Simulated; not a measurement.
## Electronic structure of C4H5NO2S2 (SMILES CS(=O)(=O)c1nccs1) in real space

Input

```
crystal:
  periodic: [false, false, false]
  atoms:
    - symbol: C
      position_ang: [-0.657843, 1.034797, -0.675828]
    - symbol: C
      position_ang: [-0.212464, -0.561329, 1.579831]
    - symbol: C
      position_ang: [1.245146, 0.046337, 3.111839]
    - symbol: C
      position_ang: [0.826161, -1.138136, 3.687299]
    - symbol: N
      position_ang: [0.648450, 0.362750, 1.916150]
    - symbol: O
      position_ang: [-2.625089, -0.378309, 0.470638]
    - symbol: O
      position_ang: [-0.773975, -1.640044, -0.787916]
    - symbol: S
      position_ang: [-1.210081, -0.514683, 0.065512]
    - symbol: S
      position_ang: [-0.370391, -1.901360, 2.695761]
    - symbol: H
      position_ang: [-1.245668, 1.103994, -1.610350]
    - symbol: H
      position_ang: [-0.891336, 1.866537, 0.011062]
    - symbol: H
      position_ang: [0.424307, 0.969941, -0.882853]
    - symbol: H
      position_ang: [1.999130, 0.720434, 3.542419]
    - symbol: H
      position_ang: [1.152506, -1.596918, 4.628693]
basis:
  gaussian:
    orbitals: def2-SVPD
hamiltonian:
  xc: {name: PBE0}
output: {forces: true, orbitals: {seedname: orbitals}}
```

Launched as:

```sh
dft run input.yaml --threads 4 --pin off --max-ram 7830MiB --events-out events.jsonl --progress --plain --runs-dir runs
```

Geometry: PBE-D3(BJ)/def2-SVP.

The calculation used isolated molecule in a Gaussian basis; Kohn-Sham density functional theory, functional PBE0.

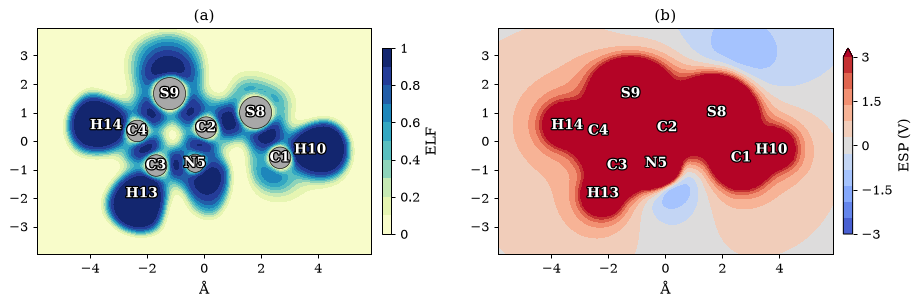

Figure 1. (a) electron localisation function; (b) molecular electrostatic potential on the plane of atoms S9, C4 and H14. Grey discs cover the atomic cores in the ELF map.

### What does the map show?

The section cuts through C, N, S and H sites.
C–N (1.31 Å): the ELF peaks at about 0.90 between the atoms, as expected for a covalent bond.
C–C (1.38 Å): the ELF peaks at about 0.95 between the atoms (a covalent bond).
C–S (1.73 Å): the ELF peaks at about 0.90 between the atoms (a covalent bond).
C–H (1.10 Å): the ELF climbs to about 1 towards the hydrogen, as it does in any bond to H (a covalent bond by its length).
C–N (1.37 Å): the ELF peaks at about 0.90 between the atoms, as expected for localised, covalent bonding.
The ELF also peaks beside N5 and S9, away from the bonds: lone-pair regions.
In this plane, outside the dense part of the molecule, the potential is most negative (−1.3 V) near N5.

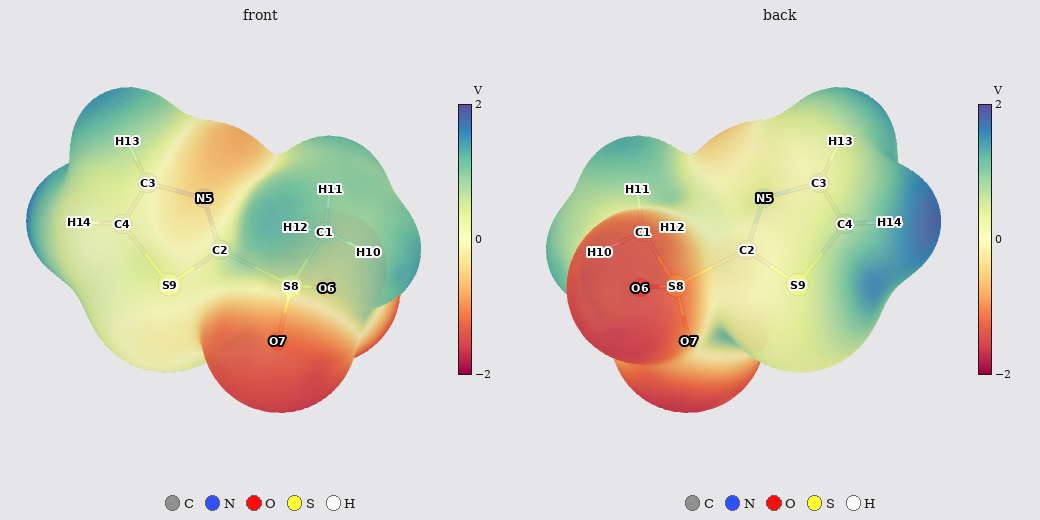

Figure 2. The molecular electrostatic potential painted on the density surface at 0.002 e/bohr³, seen from the front and from behind; red is negative and blue positive.

### Which sites attract a positive test charge, and which a negative one?

A positive charge is drawn to the negative regions and a negative charge to the positive ones. The most negative region (about −1.6 V, or −37 kcal/mol for a unit charge) lies over O6 and O7, the most positive (about +1.8 V, or +42 kcal/mol for a unit charge) over H14.

### What dipole moment does the calculation give?

Its dipole moment is 4.48 D.

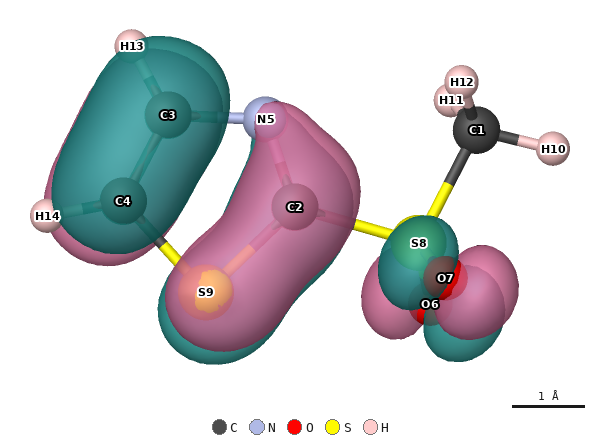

Figure 3. One frontier orbital at ±0.08 Å⁻³ᐟ² (teal and pink are the two phases), seen across its widest extent.

### Which orbital is it: HOMO or LUMO?

The HOMO, at −7.83 eV. Its weight (Hirshfeld) is mainly on C3 (about 25 %), C4 (about 20 %), C2 (about 15 %), S9 (about 15 %), O7 (about 5 %) and O6 (about 5 %).

The run behind this (14 atoms in its input) took 11 s of wall time on 4 threads of Arm Neoverse V1. The host was shared with other jobs. The program was a development build.
